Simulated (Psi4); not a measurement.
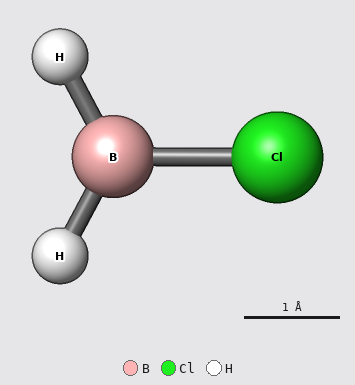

Figure 1. The input geometry (ball-and-stick view, seen on its broad side). Bond lengths as drawn: B–Cl 1.73 Å and B–H 1.19 Å.

Single-point calculation of BH2Cl

The run: single-point calculation of BH2Cl, SMILES BCl. Method and program: TPSS/aug-cc-pVDZ, RKS (Psi4 1.11).

The geometry comes from this level: PBE0-D4/def2-TZVP.

### The input (bclh2.in)
```
memory 1600 MB

molecule {
  B     -0.22053104     0.04100706    -0.14229638
  Cl     2.57947616    -0.74700874     1.36287048
  H     -2.09041504    -1.05730177     0.45429016
  H     -0.16365028     1.64935296    -1.71322570
  units bohr
  symmetry c1
}

set {
  basis aug-cc-pVDZ
  puream true
  scf_type cd
  dft_radial_points 99
  dft_spherical_points 590
  cholesky_tolerance 1e-05
}

E, wfn = energy('tpss', return_wfn=True)
```

Command:
```bash
psi4 bclh2.in bclh2.out -n 1
```

### Log
```
Psi4 1.11 release

   => Loading Basis Set <=

    Name: AUG-CC-PVDZ
    Role: ORBITAL
    Keyword: BASIS

         ---------------------------------------------------------
                                   SCF
                              RKS Reference
                        1 Threads,   1525 MiB Core
         ---------------------------------------------------------

  ==> Geometry <==

    Molecular point group: c1
    Full point group: C1

    Geometry (in Bohr), charge = 0, multiplicity = 1:

       Center              X                  Y                   Z               Mass
    ------------   -----------------  -----------------  -----------------  -----------------
         B           -2.002046785356     0.563447272923    -1.076221979113    11.009305360000
         CL           0.797960414644    -0.224568527077     0.428944880887    34.968852682000
         H           -3.871930785356    -0.534861557077    -0.479635439113     1.007825032230
         H           -1.945166025356     2.171793172923    -2.647151299113     1.007825032230

  Running in c1 symmetry.

  Rotational constants: A =      7.59155  B =      0.52730  C =      0.49305 [cm^-1]
  Rotational constants: A = 227588.80122  B =  15807.98984  C =  14781.30193 [MHz]
  Nuclear repulsion =   37.783015980830257

  Charge       = 0
  Multiplicity = 1
  Electrons    = 24
  Nalpha       = 12
  Nbeta        = 12

  ==> Algorithm <==

  SCF Algorithm Type is CD.
  DIIS enabled.
  MOM disabled.
  Fractional occupation disabled.
  Guess Type is SAD.
  Energy threshold   = 1.00e-06
  Density threshold  = 1.00e-06
  Integral threshold = 1.00e-12

  ==> Primary Basis <==

  Basis Set: AUG-CC-PVDZ
    Blend: AUG-CC-PVDZ
    Number of shells: 30
    Number of basis functions: 68
    Number of Cartesian functions: 72
    Spherical Harmonics?: true
    Max angular momentum: 2

  ==> DFT Potential <==

   => LibXC <=

    Version 7.1.2

   => Composite Functional: TPSS <=

    TPSS Meta-GGA XC Functional

    Deriv               =              1
    GGA                 =           TRUE
    Meta                =           TRUE

    Exchange Hybrid     =          FALSE
    MP2 Hybrid          =          FALSE

   => Exchange Functionals <=

    1.0000   XC_MGGA_X_TPSS

   => Correlation Functionals <=

    1.0000   XC_MGGA_C_TPSS

   => LibXC Density Thresholds  <==

    XC_MGGA_C_TPSS:  1.00E-15
    XC_MGGA_X_TPSS:  1.00E-15

   => Molecular Quadrature <=

    Radial Scheme          =       TREUTLER
    Pruning Scheme         =           NONE
    Nuclear Scheme         =       TREUTLER

    Blocking Scheme        =         OCTREE
    BS radius alpha        =              1
    Pruning alpha          =              1
    Radial Points          =             99
    Spherical Points       =            590
    Total Points           =         227193
    Total Blocks           =           1714
    Max Points             =            256
    Max Functions          =             68
    Weights Tolerance      =       1.00E-15

  ==> Integral Setup <==

RuntimeError:
Fatal Error: Not enough memory for CD.

Printing out the relevant lines from the Psithon --> Python processed input file:
    core.set_global_option("PUREAM", "true")
    core.set_global_option("SCF_TYPE", "cd")
    core.set_global_option("DFT_RADIAL_POINTS", 99)
    core.set_global_option("DFT_SPHERICAL_POINTS", 590)
    core.set_global_option("CHOLESKY_TOLERANCE", 1e-05)
--> E, wfn = energy('tpss', return_wfn=True)

!----------------------------------------------------------------------------------!
!                                                                                  !
! Fatal Error: Not enough memory for CD.                                           !
!                                                                                  !
!----------------------------------------------------------------------------------!

    Psi4 run time: 0:00:03.80
```

### Outcome

- outcome: refused by the program
- hardware: 1 thread of Intel Xeon @ 2.90GHz (Ice Lake), 16 GiB of memory available, shared host

### What went wrong

The program refused the input: “Fatal Error: Not enough memory for CD.”

Run time: the Psi4 run behind this (4 atoms in its input) lasted 5.4 s of wall time on one thread of Intel Xeon Platinum 8375C (Ice Lake). The machine was shared, so the time is rough.
